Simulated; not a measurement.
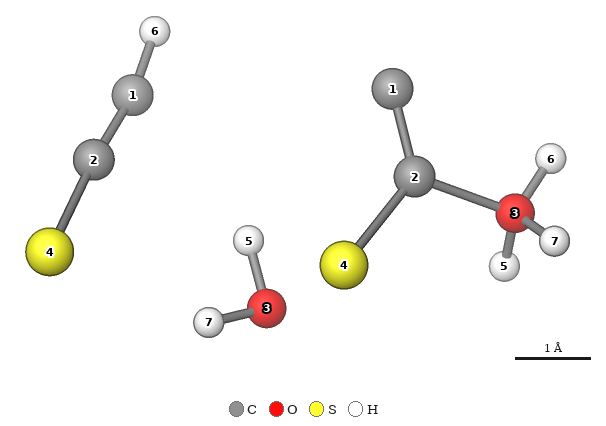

Two geometries of C$_{2}$H$_{3}$OS (charge −1), drawn at one scale. One is the start of a relaxation, the other its converged end. A ball-and-stick model, seen at a tilt.

Level of theory: RKS PBE-D4/def2-SVPD. (force threshold 0.03 eV/Å; at most 250 steps)

**Which one is relaxed?**

The left one is the relaxed one. Over 39 accepted moves (48 points after the start) the energy falls by 9.687 eV. Largest force component: 7.2 eV/Å at the start, 0.027 eV/Å at the end. The line search rejected the trial steps at points 14, 19, 27, 30, 32, 40, 41, 44 and more of the run, counted from 0. The forces were under the threshold at step 43 (counted from 0), but the run went on from there. The atom that moves furthest after the best rigid fit is H6 (2.13 Å). By element the largest moves are H 2.13 Å, O 1.47 Å, C 0.75 Å, S 0.30 Å. Among the contacts that change: O3–H6 0.970 → 4.081 Å, C2–O3 1.530 → 3.103 Å, C1–H6 2.439 → 1.077 Å, C2–S4 1.725 → 1.669 Å. New bonds form, among them: C1–H6 (2.44 → 1.08 Å). Bonds break, among them: C2–O3 (1.53 → 3.10 Å), O3–H6 (0.97 → 4.08 Å). Among the angles between lasting bonds that change: C1–C2–S4 127.0° → 175.4°, H5–O3–H7 107.0° → 98.4°.

A run of the calculation behind this (7 atoms in its input) took 1.7 min of wall time on 2 threads of Intel Xeon Platinum 8259CL. Command: `dft run in.yaml --threads 2 --pin off --events-out ev --progress --plain --max-ram 4352MiB`. The host was shared, so the time is rough. The program was a development build.
